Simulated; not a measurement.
```
atom    x (Å)    y (Å)    z (Å)
   B   0.0059  -0.0988   0.0636
   C  -0.0709  -0.0691   1.6402
   H  -1.0899  -0.1436   2.0349
   H   0.5178  -0.8890   2.0685
   H   0.3700   0.8586   2.0253
   O   1.2636  -0.0834  -0.5007
   H   1.2370  -0.0989  -1.4644
   N  -1.1662  -0.1347  -0.7274
   H  -2.0837  -0.1454  -0.3122
   H  -1.1864  -0.1475  -1.7360
```

Level of theory: RKS PBE0-D4/6-31G*.

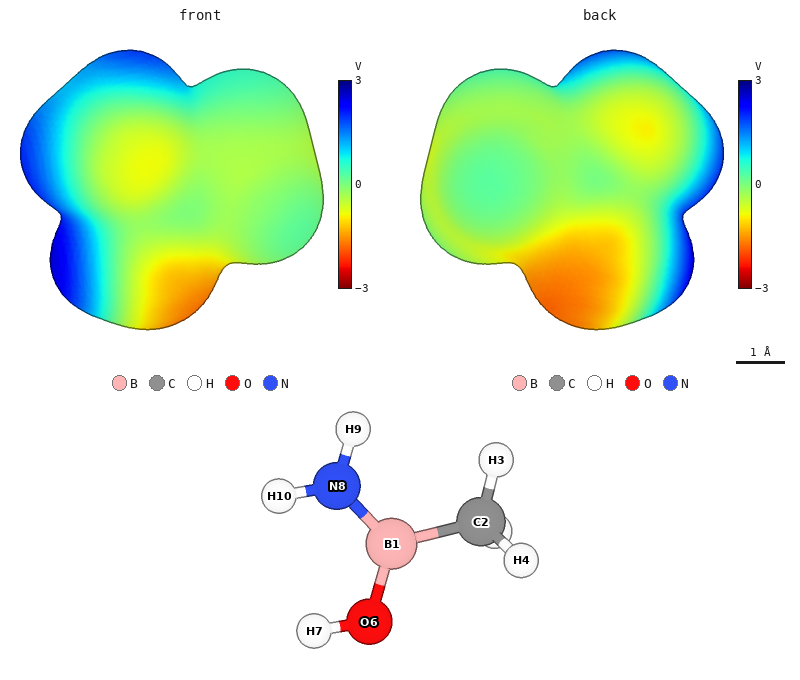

CH6BNO. The molecular electrostatic potential painted on the density surface at 0.002 e/bohr³, seen from the front and from behind; red is negative and blue positive. The bare structure is drawn below in the same view.

> Where is the surface potential most negative and most positive?

The most negative region (about −1.8 V) lies over O6, the most positive (about +2.5 V) over H7. O6 is a likely acceptor of a hydrogen bond.

The PBE0-D4/6-31G* relaxation behind this (10 atoms in its input) took 38 s of wall time on one thread of Arm Neoverse V2, with a peak memory of 0.17 GiB. The host was shared, so the time is rough. The program was a development build.
